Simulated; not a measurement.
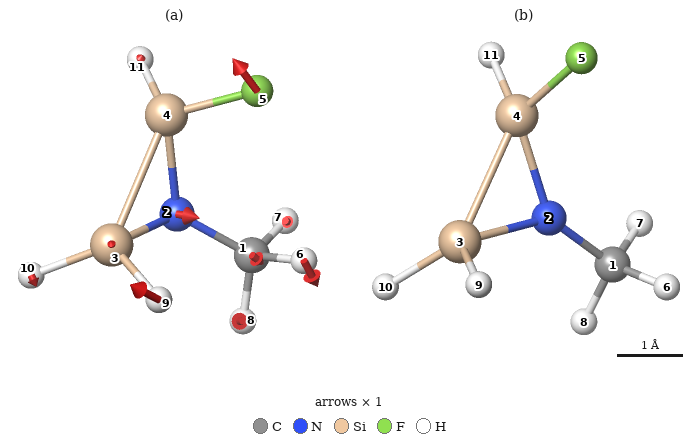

The structure of CH6FNSi2 (coarse preliminary run) before (left) and after (right) a relaxation, at one scale. The red arrows give the displacements, at their true length.

The picture is a ball-and-stick view, seen at a tilt.

The start comes from a force field.

Theory: RKS PBE-D4/def2-SVP.

Input file:
```yaml
crystal:
  periodic: [false, false, false]
  atoms:
    - {symbol: C, position_ang: [-1.010400, 0.536700, -0.622500]}
    - {symbol: N, position_ang: [-0.194300, -0.342600, 0.069900]}
    - {symbol: Si, position_ang: [1.219800, -0.972300, -0.467400]}
    - {symbol: Si, position_ang: [0.650900, -0.062200, 1.519800]}
    - {symbol: F, position_ang: [0.736400, 1.499600, 1.676000]}
    - {symbol: H, position_ang: [-0.560800, 1.541600, -0.891100]}
    - {symbol: H, position_ang: [-1.917300, 0.823900, -0.028900]}
    - {symbol: H, position_ang: [-1.387400, 0.151600, -1.572900]}
    - {symbol: H, position_ang: [1.765800, -0.091400, -1.508300]}
    - {symbol: H, position_ang: [1.035300, -2.411300, -0.732000]}
    - {symbol: H, position_ang: [-0.272600, -0.730700, 2.578100]}
basis:
  gaussian: {orbitals: def2-SVP}
hamiltonian: {xc: pbe, dispersion: d4}
relax: {f_tol: 0.03, max_steps: 200}
```

Q: Summarise the run.

A: The largest move after the best rigid fit is that of F5, 0.71 Å. Largest moves by element: F 0.71 Å, H 0.68 Å, N 0.41 Å, C 0.31 Å, Si 0.08 Å. Near-neighbour distances that change, for instance: N2–Si3 1.639 → 1.787 Å, Si4–F5 1.572 → 1.646 Å, C1–N2 1.385 → 1.450 Å, Si4–H11 1.556 → 1.501 Å. Bond angles that change, for instance: N2–Si4–H11 102.4° → 118.3°, C1–N2–Si4 127.9° → 142.4°, C1–N2–Si3 126.1° → 138.2°. The energy falls by 125.0 kJ/mol in 7 accepted moves (8 points after the start). The largest force component goes from 3 to 0.018 eV/Å. The line search rejected the trial step at point 5 of the run, counted from 0. The run took roughly 50 core-seconds on a shared host.

Hardware: 4 threads of Arm Neoverse V1. The machine was shared with other jobs. The program was a development build.
